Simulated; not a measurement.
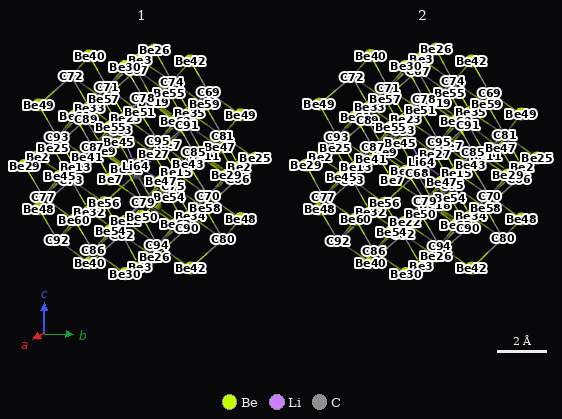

Two geometries of a defect cell of composition Be63LiC31, drawn at one scale. One is the start of a relaxation, the other its converged end. The picture is a ball-and-stick view of the atoms within 5.0 Å of the atom that moves most (axes of the cell of the calculation (origin shifted)), seen slightly off an axis.

Level of theory: DFT, PBEsol, PAW, plane waves. Settings: plane-wave cutoff 420 eV; k-point mesh 1 × 1 × 1; mesh shifted by (0.25, 0.25, 0.25); collinear spin; atoms relaxed in a fixed cell; force threshold 0.03 eV/Å; at most 80 steps.

> Which of the two is the end point?

Structure 1 is the relaxed one. The atom that moves furthest is Li64 (0.30 Å along [3 −2 −2]). Largest moves by element: Li 0.30 Å, Be 0.21 Å, C 0.11 Å. The cell stays as it was. Near-neighbour distances that change, for instance: Li64–C75 1.808 → 2.035 Å, Li64–C95 1.869 → 2.029 Å, Li64–C83 1.876 → 2.033 Å, Be27–Li64 2.132 → 2.251 Å. Among the angles between lasting bonds that change: C75–Li64–C83 111.4° → 101.7°, C75–Be27–C83 108.6° → 116.8°, C73–Be41–C93 108.0° → 115.9°. The energy falls by 1.803 eV per cell of the calculation in 4 accepted moves (5 points after the start). The largest force component goes from 1.7 to 0.017 eV/Å. The line search rejected the trial step at point 4 of the run. The run took 27 s on 8 threads of Intel(R) Xeon(R) 6975P-C, peak memory 1.9 GiB.
